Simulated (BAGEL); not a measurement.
# C2H5PSi (SMILES [SiH3]C1=CP1): PBE0/cc-pVDZ (density fitting with qzvpp-jkfit)

What is the energy change on altering one bond length of C2H5PSi at PBE0/cc-pVDZ (density fitting with qzvpp-jkfit)? 

The results are computed with BAGEL 1.2.2.

## 1. The structure to begin with

C2H5PSi has 9 atoms, charge 0, and is taken as a singlet. SMILES: `[SiH3]C1=CP1`. Geometry: relaxed at GFN2-xTB.

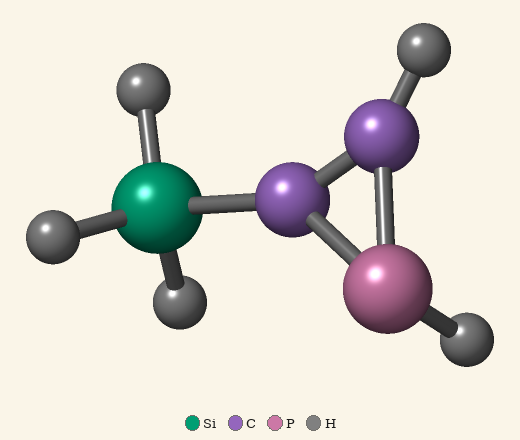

Viewed from a chosen angle; silicon teal, carbon purple, phosphorus pink, hydrogen grey.

## 2. The energy at PBE0/cc-pVDZ (density fitting with qzvpp-jkfit)

calc.json

```json
{ "bagel": [

{
  "title": "molecule",
  "basis": "cc-pvdz.json",
  "df_basis": "qzvpp-jkfit",
  "angstrom": true,
  "geometry": [
    { "atom": "Si", "xyz": [      -0.082330,       1.204430,      -0.958740 ] },
    { "atom": "C", "xyz": [       0.188920,      -0.282160,       0.137910 ] },
    { "atom": "C", "xyz": [       0.138450,      -1.580360,       0.298580 ] },
    { "atom": "P", "xyz": [       0.766930,      -0.816020,       1.835730 ] },
    { "atom": "H", "xyz": [      -0.615400,       0.723730,      -2.234730 ] },
    { "atom": "H", "xyz": [      -1.043300,       2.077400,      -0.283250 ] },
    { "atom": "H", "xyz": [       1.205470,       1.873880,      -1.134770 ] },
    { "atom": "H", "xyz": [      -0.077210,      -2.517940,      -0.163490 ] },
    { "atom": "H", "xyz": [      -0.481530,      -0.682960,       2.502770 ] }
  ]
},

{
  "title": "ks",
  "xc_func": "pbe0"
},

{
  "title": "print",
  "file": "orbitals.molden",
  "orbitals": true
}

]}
```

The basis set cc-pVDZ is read from a file made from the Basis Set Exchange's data (not shown).

The run is started by

```console
$ BAGEL_NUM_THREADS=1 BAGEL calc.json > calc.out
```

Standard output:

```text
* using 1 threads per process

  ===============================================================
  ===============================================================

  *** Geometry ***

  { "atom" : "Si", "xyz" : [     -0.155581,      2.276043,     -1.811756 ] },
  { "atom" : "C", "xyz" : [      0.357007,     -0.533205,      0.260612 ] },
  { "atom" : "C", "xyz" : [      0.261633,     -2.986448,      0.564234 ] },
  { "atom" : "P", "xyz" : [      1.449288,     -1.542054,      3.469027 ] },
  { "atom" : "H", "xyz" : [     -1.162937,      1.367651,     -4.223028 ] },
  { "atom" : "H", "xyz" : [     -1.971551,      3.925717,     -0.535265 ] },
  { "atom" : "H", "xyz" : [      2.278008,      3.541120,     -2.144405 ] },
  { "atom" : "H", "xyz" : [     -0.145906,     -4.758217,     -0.308951 ] },
  { "atom" : "H", "xyz" : [     -0.909960,     -1.290607,      4.729550 ] },

  Number of auxiliary basis functions:      496

  Since a DF basis is specified, we compute 2- and 3-index integrals:
    o Being stored without compression. Storage requirement is 0.031 GB

  Number of basis functions:       89
  Number of electrons      :       46

    * METHOD: MOLECULE                             0.25

  *** Kohn-Sham DFT ***

    * Removing 16128 points whose weight is below 1.00e-10
    * Grid points: 118026

  === Nuclear Repulsion ===
   183.3534473122

       - DIIS with orbital gradients will be used.

  === KS iteration (pbe0 / cc-pvdz.json) ===
      0       -680.14253372          0.08996013           0.44
      1       -666.70949545          0.10962586           0.41
      2       -607.29671631          0.14436367           0.41
      3       -703.72337081          0.06654200           0.41
      4       -708.91017816          0.03183551           0.41
      5       -709.23681614          0.02461976           0.41
      6       -709.61279326          0.00492832           0.41
      7       -709.62628820          0.00203317           0.40
      8       -709.62806219          0.00162689           0.41
      9       -709.62989054          0.00034155           0.41
     10       -709.62996761          0.00005851           0.41
     11       -709.62996951          0.00002832           0.41
     12       -709.62996982          0.00001533           0.41
     13       -709.62996994          0.00000343           0.41
     14       -709.62996995          0.00000050           0.41
     15       -709.62996995          0.00000023           0.41
     16       -709.62996995          0.00000007           0.41
     17       -709.62996995          0.00000004           0.41
     18       -709.62996995          0.00000001           0.41
    * SCF iteration converged.

    * Permanent dipole moment:
           (    0.349039,     0.026626,     0.451326) a.u.

    * METHOD: KS                                   8.47

    * METHOD: PRINT                                0.01

  ===============================================================
```

Wall time 9 s (1 thread of Arm Neoverse V2, shared host); peak memory 0.49 GiB.

## 3. The distorted shape at the same level

job.json

```json
{ "bagel": [

{
  "title": "molecule",
  "basis": "cc-pvdz.json",
  "df_basis": "qzvpp-jkfit",
  "angstrom": true,
  "geometry": [
    { "atom": "Si", "xyz": [   -0.002382,    1.276523,   -0.767373 ] },
    { "atom": "C", "xyz": [    0.268868,   -0.210067,    0.329277 ] },
    { "atom": "C", "xyz": [    0.218398,   -1.508267,    0.489947 ] },
    { "atom": "P", "xyz": [    0.846878,   -0.743927,    2.027097 ] },
    { "atom": "H", "xyz": [   -0.615400,    0.723730,   -2.234730 ] },
    { "atom": "H", "xyz": [   -0.963352,    2.149493,   -0.091883 ] },
    { "atom": "H", "xyz": [    1.285418,    1.945973,   -0.943403 ] },
    { "atom": "H", "xyz": [    0.002738,   -2.445847,    0.027877 ] },
    { "atom": "H", "xyz": [   -0.401582,   -0.610867,    2.694137 ] }
  ]
},
{ "title": "ks", "xc_func": "pbe0" },
{ "title": "print", "file": "orbitals.molden", "orbitals": true }

]}
```

The basis set cc-pVDZ is read from a file made from the Basis Set Exchange's data (not shown).

The run is started by

```console
$ BAGEL_NUM_THREADS=1 BAGEL job.json > job.out
```

Standard output:

```text
* using 1 threads per process

  ===============================================================
  ===============================================================

  *** Geometry ***

  { "atom" : "Si", "xyz" : [     -0.004501,      2.412279,     -1.450125 ] },
  { "atom" : "C", "xyz" : [      0.508087,     -0.396969,      0.622243 ] },
  { "atom" : "C", "xyz" : [      0.412712,     -2.850212,      0.925866 ] },
  { "atom" : "P", "xyz" : [      1.600367,     -1.405818,      3.830658 ] },
  { "atom" : "H", "xyz" : [     -1.162937,      1.367651,     -4.223028 ] },
  { "atom" : "H", "xyz" : [     -1.820471,      4.061953,     -0.173634 ] },
  { "atom" : "H", "xyz" : [      2.429088,      3.677356,     -1.782773 ] },
  { "atom" : "H", "xyz" : [      0.005174,     -4.621981,      0.052680 ] },
  { "atom" : "H", "xyz" : [     -0.758880,     -1.154371,      5.091181 ] },

  Number of auxiliary basis functions:      496

  Since a DF basis is specified, we compute 2- and 3-index integrals:
    o Being stored without compression. Storage requirement is 0.031 GB

  Number of basis functions:       89
  Number of electrons      :       46

    * METHOD: MOLECULE                             0.24

  *** Kohn-Sham DFT ***

    * Removing 15945 points whose weight is below 1.00e-10
    * Grid points: 118209

  === Nuclear Repulsion ===
   182.4961390956

       - DIIS with orbital gradients will be used.

  === KS iteration (pbe0 / cc-pvdz.json) ===
      0       -680.25923093          0.08938443           0.44
      1       -666.98061608          0.10821964           0.41
      2       -607.75539998          0.14319779           0.41
      3       -703.57747525          0.06511505           0.41
      4       -708.88360023          0.03235870           0.41
      5       -709.24559792          0.02413001           0.41
      6       -709.61010452          0.00416012           0.41
      7       -709.61897069          0.00178538           0.41
      8       -709.62076815          0.00116277           0.41
      9       -709.62168866          0.00028936           0.41
     10       -709.62174631          0.00005622           0.41
     11       -709.62174780          0.00003039           0.41
     12       -709.62174832          0.00001184           0.41
     13       -709.62174837          0.00000513           0.41
     14       -709.62174839          0.00000100           0.41
     15       -709.62174839          0.00000031           0.41
     16       -709.62174839          0.00000009           0.41
     17       -709.62174839          0.00000004           0.41
     18       -709.62174839          0.00000001           0.41
     19       -709.62174839          0.00000001           0.41
    * SCF iteration converged.

    * Permanent dipole moment:
           (    0.301090,     0.022795,     0.321570) a.u.

    * METHOD: KS                                   8.87

    * METHOD: PRINT                                0.01

  ===============================================================
```

Run time: 9.3 s. Hardware: 1 thread of Arm Neoverse V2, shared host; peak memory 0.49 GiB.

## 4. Outcome

Level: PBE0/cc-pVDZ (density fitting with qzvpp-jkfit).

| quantity | value |
| --- | --- |
| first shape: total energy | -709.62997 Eh |
| first shape: dipole moment | 1.45 D |
| first shape: HOMO energy | -6.74 eV |
| first shape: LUMO energy | -0.65 eV |
| first shape: HOMO–LUMO gap | 6.09 eV |
| distorted shape: total energy | -709.62175 Eh |
| distorted shape: dipole moment | 1.12 D |
| distorted shape: HOMO energy | -6.79 eV |
| distorted shape: LUMO energy | -0.70 eV |
| distorted shape: HOMO–LUMO gap | 6.09 eV |
| energy change with the Si1–H5 bond stretched from 1.464 to 1.684 Å | 0.224 eV |

**Reading.** With the Si1–H5 bond stretched from 1.464 to 1.684 Å the energy rises by 0.22 eV (21.6 kJ/mol). The first shape isn't relaxed at this level, so the change isn't measured from a minimum.
